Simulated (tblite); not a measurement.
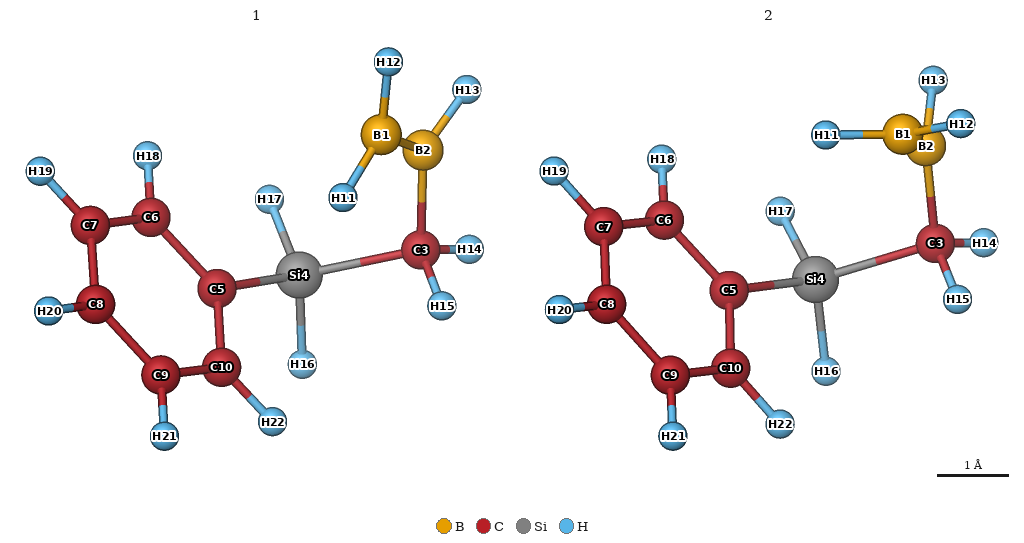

Two geometries of C7H12B2Si, drawn at one scale. One is the start of a relaxation, the other its converged end. Style: ball-and-stick. Shown at a tilt.

These are results of tblite 0.8.0, GFN2-xTB geometry optimisation, gas phase, not measurements. 

Which geometry has the lower energy?

Structure 2 is the relaxed one. After 92 geometry steps the energy has fallen by 0.563 eV. H12 moves most after the best rigid fit: 1.28 Å. By element the largest moves are H 1.28 Å, B 0.16 Å, C 0.10 Å, Si 0.09 Å. Among the contacts that change: Si4–C5 1.837 → 1.887 Å, C3–Si4 1.882 → 1.916 Å, B2–C3 1.597 → 1.566 Å, C3–H15 1.120 → 1.090 Å. Bond angles that change, for instance: H11–B1–H12 119.4° → 114.4°, B2–C3–H15 109.6° → 113.6°, B2–C3–H14 109.6° → 113.3°. Among other motions, torsion angles change about B1–B2 by about 85°, B2–C3 by about 20°. Cost: 1.6 s on 1 thread of Arm Neoverse N1, with other jobs on the host.
